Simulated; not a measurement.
## I(V) of Pd(111) + 2 layers Tc(0001) / 5.0 Å vacuum / Pd(111)

Wanted: I(V), the biased transmission and the potential profile of Pd(111) + 2 layers Tc(0001) / 5.0 Å vacuum / Pd(111).

Calculated with an electronic-structure code; plane-wave DFT, PBE, PAW files; density and current solved under bias between two reservoirs (Landauer), atoms on ideal sites; PAW set dft+soft_1.

## 1. Set-up

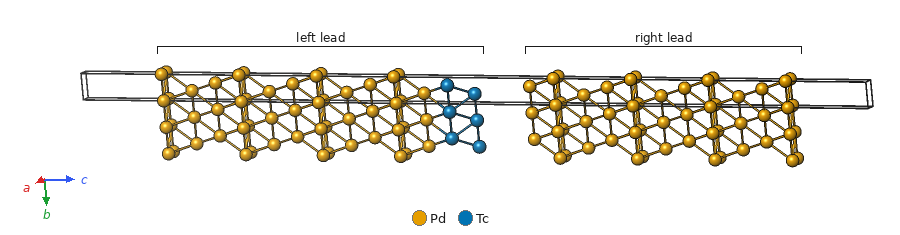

The cell as given, from the side, with the c axis across the page (palladium orange, technetium blue). 1×3×1 cells are drawn. Some periodic images of atoms are drawn too.

The cell holds 24 atoms: 22 Pd and 2 Tc. Its edges and angles: a = 2.751 Å, b = 2.751 Å, c = 68.312 Å, α = 90.0°, β = 90.0°, γ = 120.0°. It derives from Pd and Tc. Regions: left lead, 13 atoms (11 Pd and 2 Tc); right lead, 11 atoms (11 Pd). Vacuum lies along c.

## 2. Under bias

The density is solved on a 8×8 mesh with one point along the slab's normal, since vacuum closes the cell; the transmission takes a finer 18×18 mesh, because tunnelling weighs small parts of the zone. The current is taken at 300 K, and the energy step of 0.036 eV resolves that Fermi function; the density is filled with the wider smearing of 0.1 eV, which the coarser mesh needs. The outer part of each lead acts as a reservoir. Both signs of the bias are run because the two electrodes differ.

File input.yaml:

```yaml
crystal:
  lattice:
    - [2.7505039575, 0.0, 0.0]
    - [-1.3752519787, 2.3820063004, 0.0]
    - [0.0, 0.0, 68.3117847641]
  atoms:
    - { symbol: Pd, position: [0.0, 0.0, 0.1024713382] }
    - { symbol: Pd, position: [0.3333333333, 0.6666666667, 0.1353467357] }
    - { symbol: Pd, position: [0.6666666667, 0.3333333333, 0.1682221332] }
    - { symbol: Pd, position: [0.0, 0.0, 0.2010975307] }
    - { symbol: Pd, position: [0.3333333333, 0.6666666667, 0.2339729281] }
    - { symbol: Pd, position: [0.6666666667, 0.3333333333, 0.2668483256] }
    - { symbol: Pd, position: [0.0, 0.0, 0.2997237231] }
    - { symbol: Pd, position: [0.3333333333, 0.6666666667, 0.3325991206] }
    - { symbol: Pd, position: [0.6666666667, 0.3333333333, 0.3654745181] }
    - { symbol: Pd, position: [0.0, 0.0, 0.3983499156] }
    - { symbol: Pd, position: [0.3333333333, 0.6666666667, 0.4312253131] }
    - { symbol: Tc, position: [0.6666666667, 0.3333333333, 0.4636356325] }
    - { symbol: Tc, position: [0.3333333333, 0.6666666667, 0.4955808739] }
    - { symbol: Pd, position: [0.6666666667, 0.3333333333, 0.5687746869] }
    - { symbol: Pd, position: [0.0, 0.0, 0.6016500844] }
    - { symbol: Pd, position: [0.3333333333, 0.6666666667, 0.6345254819] }
    - { symbol: Pd, position: [0.6666666667, 0.3333333333, 0.6674008794] }
    - { symbol: Pd, position: [0.0, 0.0, 0.7002762769] }
    - { symbol: Pd, position: [0.3333333333, 0.6666666667, 0.7331516744] }
    - { symbol: Pd, position: [0.6666666667, 0.3333333333, 0.7660270719] }
    - { symbol: Pd, position: [0.0, 0.0, 0.7989024693] }
    - { symbol: Pd, position: [0.3333333333, 0.6666666667, 0.8317778668] }
    - { symbol: Pd, position: [0.6666666667, 0.3333333333, 0.8646532643] }
    - { symbol: Pd, position: [0.0, 0.0, 0.8975286618] }
kpoints:
  mp_grid: { grid: [8, 8, 1] }
hamiltonian:
  xc: pbe
  pseudopotentials: { kind: paw, paw: { Pd: "soft_1/Pd.paw" } }
scf:
  occupations: { method: fermi_dirac, width: 0.1 }
  max_iter: 80
output:
  current_voltage:
    leads: [[4, 5], [17, 18]]
    bias: [0.5, -0.5, 1.0, -1.0]
    kmesh: [18, 18]
    de: 0.036
    electrode_ends: [12, 13]
  write_potential: true
  write_density: true
  volumetric_format: npy
  elf: true
```

Command:

```bash
dft run input.yaml --threads 4 --pin off --max-ram 15360MiB --backend cpu --events-out ev --progress --plain --runs-dir out
```

Numbers of over 12 decimals in the logs are rounded to 6 here.

Log:

```text
Engine: dft, x86_64-unknown-linux-gnu
Pseudopotentials: kind: paw
Pseudopotential: Pd, paw, valence charge 18, recommended cutoff 420 eV (normal), soft_1/Pd.paw
Pseudopotential: Tc, paw, valence charge 15, recommended cutoff 500 eV (normal), Tc.paw
Functional definition: PBE
  parameter kappa = 0.804
  parameter beta = 0.066725
  exchange = pbe_x(kappa = kappa, mu = beta*pi^2/3)
  correlation = pbe_c(beta = beta)
Crystal: 24 atoms, lattice volume = 447.560 Å³
Basis set: ecut = 500 eV, 11013 PW (Γ)
Bands: 256, of which v1, the nominal top of the filled ones, is band 213 counted from 1 (212 counted from 0)
Symmetry: 6 space group operations
Space group: P3m1 (ITA 156), of the structure as read, at distance tolerance 7.6e-5 Å
k-points: 10 of 64 (time reversal used)
Non-local potential: Pd, projectors of the file, l = 0: 2, l = 1: 2, l = 2: 2, l = 3: 1
Non-local potential: Tc, projectors of the file, l = 0: 3, l = 1: 3, l = 2: 2, l = 3: 2
PAW form: soft (Blöchl's): semilocal exchange-correlation on the pseudo side does not see the compensation charge
PAW one-centre angular grid: Pd, 590 points (default); XC on 64 Gauss nodes
PAW one-centre angular grid: Tc, 590 points (default); XC on 64 Gauss nodes
Initial wavefunctions: pseudopotential atomic-orbital guess
Functional: x = pbe(κ = 0.804, μ = 0.219515), c = pbe(β = 0.066725)
SCF iter   1: F=—  HF=-164255.085204 eV  |F-HF|=—  |Δ(HF+E_count)|=         —  Δρ=2.10e-1  dr2=7.27e3  ethr=3.10e-3  ⟨swp⟩=6.1  Hψ=9361  notcnv=0  defer=77
preconditioner: auto → LDOS  [metal: Δε(μ)=0.006 eV  Ē_g=7.170 eV  σ=0.100 eV  W_gap=0.01  n_scr=136 (ndim 8)  ℏωp=26.8 eV  f_vac=0.196  D(μ)=44.38/eV (n_scr^D=530)  β→1.0]
SCF iter   2: F=—  HF=-164441.630168 eV  |F-HF|=—  |Δ(HF+E_count)|=    1.87e2  Δρ=2.78e-1  dr2=1.50e4  ethr=3.10e-3  ⟨swp⟩=4.2  Hψ=6839  notcnv=0  defer=168
SCF iter   3: F=—  HF=-164212.148164 eV  |F-HF|=—  |Δ(HF+E_count)|=    2.29e2  Δρ=1.38e-1  dr2=3.99e3  ethr=3.10e-3  ⟨swp⟩=3.2  Hψ=5811  notcnv=0  defer=288
SCF iter   4: F=—  HF=-164198.398305 eV  |F-HF|=—  |Δ(HF+E_count)|=    1.37e1  Δρ=2.28e-2  dr2=3.56e1  ethr=3.10e-3  ⟨swp⟩=2.9  Hψ=4396  notcnv=0  defer=224
SCF iter   5: F=—  HF=-164201.932296 eV  |F-HF|=—  |Δ(HF+E_count)|=    3.53e0  Δρ=6.57e-2  dr2=1.80e3  ethr=3.10e-3  ⟨swp⟩=3.3  Hψ=4662  notcnv=0  defer=195  recentre
SCF iter   6: F=—  HF=-164197.940781 eV  |F-HF|=—  |Δ(HF+E_count)|=    3.99e0  Δρ=1.19e-2  dr2=1.90e1  ethr=3.10e-3  ⟨swp⟩=2.5  Hψ=4165  notcnv=0  defer=209
SCF iter   7: F=—  HF=-164197.847849 eV  |F-HF|=—  |Δ(HF+E_count)|=   9.29e-2  Δρ=5.84e-3  dr2=8.93e0  ethr=3.10e-3  ⟨swp⟩=1.4  Hψ=2585  notcnv=0  defer=199
SCF iter   8: F=—  HF=-164197.868356 eV  |F-HF|=—  |Δ(HF+E_count)|=   2.05e-2  Δρ=6.21e-3  dr2=1.43e1  ethr=2.10e-3  ⟨swp⟩=1.6  Hψ=2547  notcnv=0  defer=192
[...]
bias -1 V, iteration 19: dr2 1.27e-7 eV, mean Fermi level 14.6854 eV
bias -1 V, iteration 20: dr2 1.15e-7 eV, mean Fermi level 14.6854 eV
bias -1 V, iteration 21: dr2 2.87e-8 eV, mean Fermi level 14.6854 eV
transmission: 148 of 1480 steps passed
transmission: 296 of 1480 steps passed
[...]
transmission: 1480 of 1480 steps passed
WARN: The output density's exchange-correlation potential varies sharply where the density is thin. Do not read a vacuum level from v_tot or v_xc, or from such a field of the output density. On a cell that repeats whose density bears no net charge and no dipole along the vacuum's axis use v_es (v_loc + v_h of the components); under efield.dipole_correction with no amplitude use v_es + v_field, which holds any externa [...]
SCF converged after 18 iterations
Free energy (F): -164197.809267 eV
Harris-Foulkes:  -164197.809267 eV  (|F-HF|=7.64e-8)
Internal energy: -164196.378935 eV  (E = F + TS)
E sigma→0 (E₀):  -164197.094101 eV
Entropy (-TS):   -1.430332 eV (-59.597 meV/atom)
Fermi energy:    14.649850 eV
--- Per-component energies (eV) ---
  E_band       = -5379.380190
  E_kinetic    = 11122.725350
  E_local      = -718316.707508  (includes V_loc(G=0)·N_el)
  E_nonlocal   = 8723.898652
  E_hartree    = 353580.091137
  E_xc         = -3526.324185
  E_vxc        = -4443.657359  (∫ρ·V_xc dr)
  E_paw        = -90394.694840  (= ΣΔE_a)
  E_vpaw       = -9625.823422  (= ΣTr[D̂ρ^β])
  E_aug_tail   = 0.003528  (compensation charges beyond the density's cutoff)
  E_ewald      = 274614.628930
  E_smearing   = -1.430332  (= −TS)
  E_closure    = -0.000000  (closes the sum)
  Σ components = -164197.809267   (vs F -164197.809267, Δ=0.00e0)
--- Band table (eV; the first three rows and the last of 10) ---
  k-point 0: bands = [... 209 lower, 13.6792, 13.7900, 13.7900, 13.9044, 13.9044, 13.9853, 14.0350, 14.0350, ... 39 higher]
  k-point 1: bands = [... 209 lower, 13.6875, 13.7138, 13.7186, 13.8045, 13.8209, 13.9212, 13.9263, 13.9826, ... 39 higher]
  k-point 2: bands = [... 209 lower, 13.8549, 13.8999, 13.9785, 14.0724, 14.1074, 14.1874, 14.2109, 14.2278, ... 39 higher]
  k-point 9: bands = [... 209 lower, 14.5889, 14.5905, 14.6026, 14.7225, 15.6094, 16.2975, 16.6315, 19.4674, ... 39 higher]
--- Current–voltage curve ---
  leads      : [4, 5] from 7.00 to 29.46 and [17, 18] from 38.85 to 61.31 Å, reservoirs outside 21.29 and 47.02
  electrodes : end at 33.85 and 38.85 Å
  density    : 291 bands, filled at a thermal energy of 1.000e-1 eV; current at 300 K
  bias (V)   current (A)   every other point   every other energy   edges, levels   drop (V)   electrons moved   misfit (meV)   iterations
        +0      0.0000e0            0.0000e0             0.0000e0        0.0000e0     +0.000            0.00e0           27.1   9
      +0.5     4.3409e-6           4.7684e-6            4.3526e-6       3.1861e-9     +0.485           6.26e-3           27.5   14
      -0.5    -3.8884e-6          -3.6024e-6           -3.8826e-6       2.4715e-9     -0.485          -6.86e-3           27.4   10
        +1     7.6316e-6           7.6608e-6            7.6206e-6       7.9990e-9     +0.973           1.32e-2           27.3   19
        -1    -7.5011e-6          -7.3773e-6           -7.4935e-6       2.1472e-9     -0.966          -1.38e-2           28.1   21
  At 0 V the conductance is 7.5402e-6 S, 1.1509e14 S/m².
```

Run time: 23 min. Hardware: 4 threads of Intel Xeon Platinum 8259CL at 2.50GHz (Skylake/Cascade Lake), shared host; peak memory 4.3 GiB.

This step gave:

```
free energy                               : -164197.8093 eV
energy at zero smearing                   : -164197.0941 eV
Fermi energy                              : 14.65 eV
conductance at 0 V                        : 1.15e14 S/m²
conductance at 0 V per cell               : 0.09732 G₀
current at 0.5 V                          : 4.34e-6 A
voltage drop at 0.5 V                     : 0.4848 V
current at -0.5 V                         : -3.89e-6 A
voltage drop at -0.5 V                    : -0.4845 V
current at 1 V                            : 7.63e-6 A
voltage drop at 1 V                       : 0.9727 V
current at -1 V                           : -7.50e-6 A
voltage drop at -1 V                      : -0.9662 V
cell area                                 : 6.552 Å²
I/V at the lowest positive bias, per cell : 0.1121 G₀
```

Cell area 6.552 Å². Current through one cell, I against bias:

```csv
bias (V),"current through one cell, I (μA)"
-1.000,-7.50
-0.500,-3.89
0.000,0
0.500,4.34
1.000,7.63
```

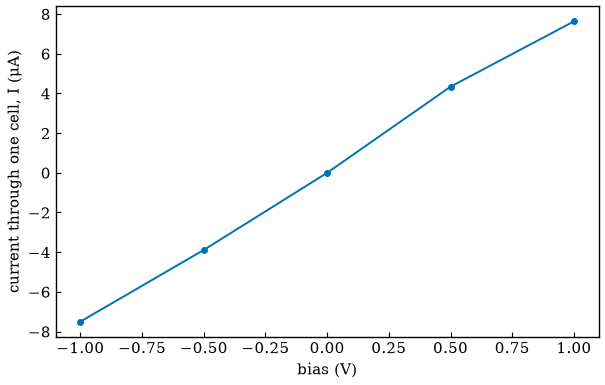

Current through one cell, I against bias.

Curves for up to five of the biases; the window between the two Fermi levels is ±V/2. Table of transmission per spin, zone mean by energy, zero at the mean Fermi level; read off at these points:

```csv
energy (eV),0 V,0.5 V,-0.5 V,1 V,-1 V
-0.76,-,-,-,0.0898,0.125
-0.60,-,-,-,0.0697,0.115
-0.47,-,0.0868,0.130,0.0579,0.103
-0.40,-,0.0821,0.117,0.0565,0.0979
-0.29,-,0.0946,0.123,0.0653,0.112
-0.20,0.122,0.115,0.107,0.0882,0.101
-0.14,0.146,0.117,0.102,0.0824,0.100
-0.11,0.113,0.119,0.103,0.0821,0.0915
-0.07,0.103,0.117,0.115,0.0924,0.103
0.00,0.0964,0.111,0.0952,0.131,0.0937
0.20,0.0885,0.0969,0.0983,0.130,0.0906
0.40,-,0.0935,0.0738,0.118,0.102
0.60,-,-,-,0.0938,0.0794
```

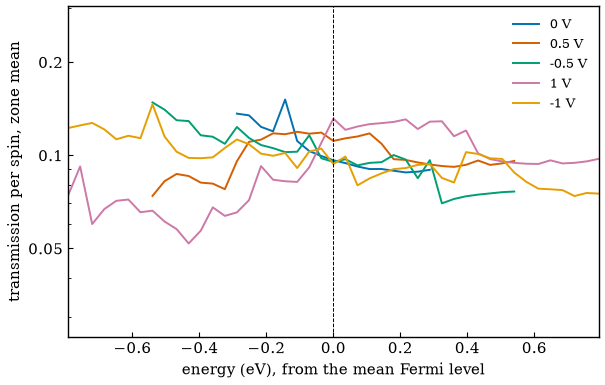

Transmission per spin, zone mean, plotted against energy.

The open channels of the leads at 0 V, zone mean by energy, zero at the Fermi level:

```csv
energy (eV),channels left,channels right
-0.288,1.98,1.98
-0.252,2.07,2.13
-0.216,2.02,2.02
-0.180,2,1.94
-0.144,1.87,1.83
-0.108,1.83,1.81
-0.072,1.62,1.59
-0.036,1.48,1.43
0.000,1.34,1.30
0.036,1.02,1.02
0.072,1.00,1.04
0.108,0.910,0.910
0.144,0.910,0.910
0.180,0.929,0.781
0.216,0.651,0.651
0.252,0.651,0.568
0.288,0.485,0.485
```

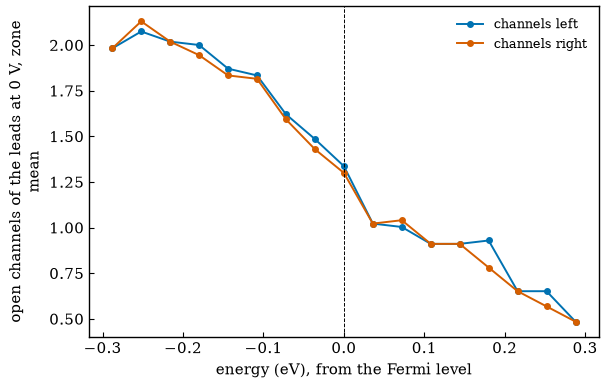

Open channels of the leads at 0 V, zone mean against energy.

Hartree potential energy less that at 0 V, planar mean against z:

```csv
z (Å),0.5 V (eV),-0.5 V (eV),1 V (eV),-1 V (eV)
0,-0.0175,0.0148,-0.0314,0.0322
10,0.235,-0.233,0.468,-0.466
20,0.229,-0.228,0.457,-0.456
30,0.226,-0.226,0.453,-0.447
40,-0.250,0.248,-0.501,0.492
50,-0.262,0.263,-0.527,0.526
60,-0.264,0.265,-0.530,0.531
```

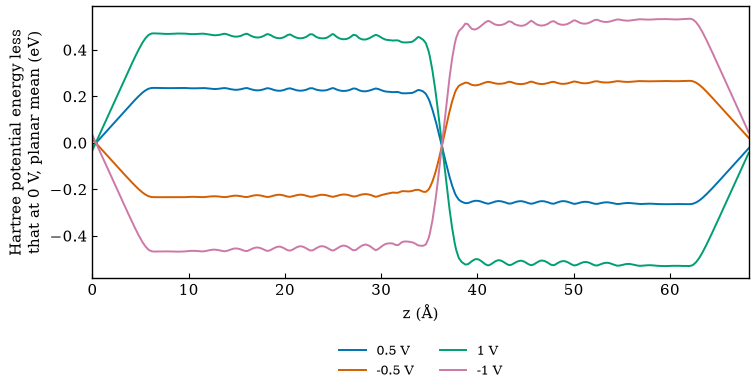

Hartree potential energy less that at 0 V, planar mean, plotted against z.

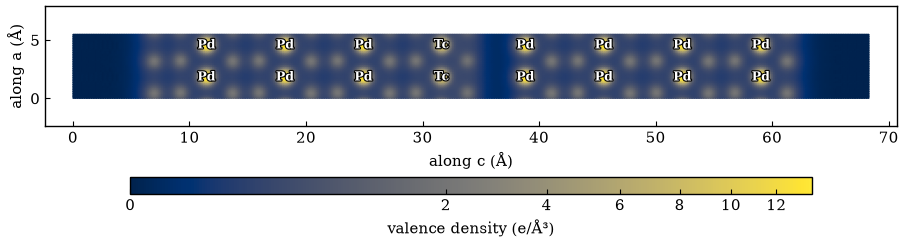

Valence density in the ca plane at fractional y = 0.333, with atoms of Pd and Tc within 0.2 Å of it. It is the smooth field of the valence electrons, not physical close to the nuclei. The colour scale is stretched toward low values.

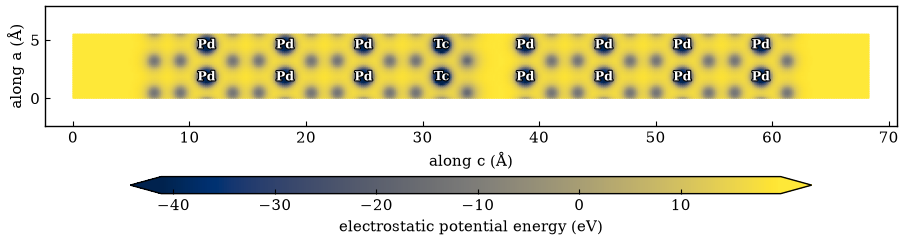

Electrostatic potential energy in the ca plane at fractional y = 0.333, with atoms of Pd and Tc within 0.2 Å of it. With pseudopotentials it is smooth inside the atoms' cores, unlike the true potential.

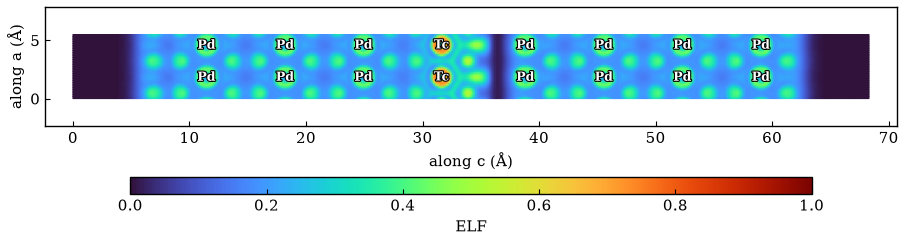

ELF in the ca plane at fractional y = 0.333, with atoms of Pd and Tc within 0.2 Å of it. It is the smooth field of the valence electrons, not physical close to the nuclei.

The biased cycles converged, and the potential of a lead differs from one period to the next by at most 28 meV, within some hundredths of an eV as wanted.

By hand: at 1 V the transmission averages 0.0992 per spin between −V/2 and V/2, so I ≈ G0 T V = 7.748×10⁻⁵ S × 0.0992 × 1 V = 7.7e-6 A, against 7.6e-6 A from the program's sum.

## 3. Slope of the curve

This step: plane-wave DFT, PBE, PAW files; density and current solved under bias between two reservoirs (Landauer), differences of the sweep; PAW set dft+soft_1.

The dI/dV by differences by bias:

```csv
bias (V),dI/dV by differences (G0 a cell)
-0.750,0.0933
-0.250,0.100
0.250,0.112
0.750,0.0849
```

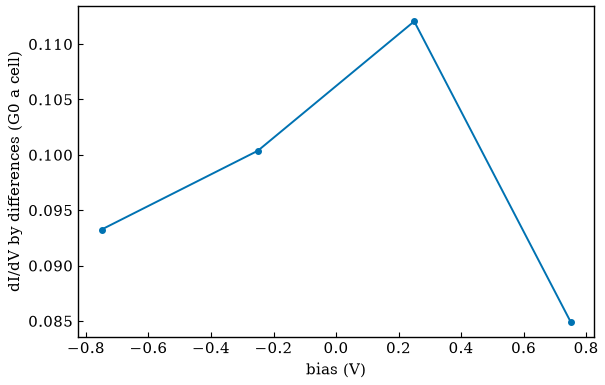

dI/dV by differences against bias.

Rectification, by row:

```csv
|V| (V),I(+V) / |I(-V)|
0.5,1.116
1,1.017
```

## 4. What came out

| Quantity | Value |
| --- | --- |
| conductance at 0 V | 1.2e14 S/m² |
| current density at -1 V | -1.14e14 A/m² |
| current density at -0.5 V | -5.93e13 A/m² |
| current density at 0.5 V | 6.63e13 A/m² |
| current density at 1 V | 1.16e14 A/m² |
| voltage drop at 1 V | 0.973 V |

In words: The junction passes 1.2e14 A/m² at 1 V and has a conductance of 1.2e14 S/m² at 0 V. With 0.097 G0 per surface cell the junction lies between tunnelling and contact. 97.3 % of the bias falls between the cuts in the two leads at 1 V, the rest at the reservoirs. From 0.5 to 1 V in size, I/V changes by a factor of 0.88 on the positive branch (near linear) and 0.96 on the negative one (near linear). At ±1 V the two directions differ by 1.7 % (3.8 % on the half mesh), too little to show a rectification. On every other k-point the current differs by up to 9.8 % (at 0.5 V), a sign, though no proof, that the mesh serves. Tc(0001) is stretched by 0.38 % in plane to fit Pd(111), at its own atomic volume.

[Logs are printed without paths, hosts, clocks, repeated set-up lines and the standing remarks that a program may print on its own settings, such as how far it seeks lower states.]

[Hosts, paths, dates, database ids (printed as entryN), source tags and the programs' standing remarks are cut or masked in the printed files.]
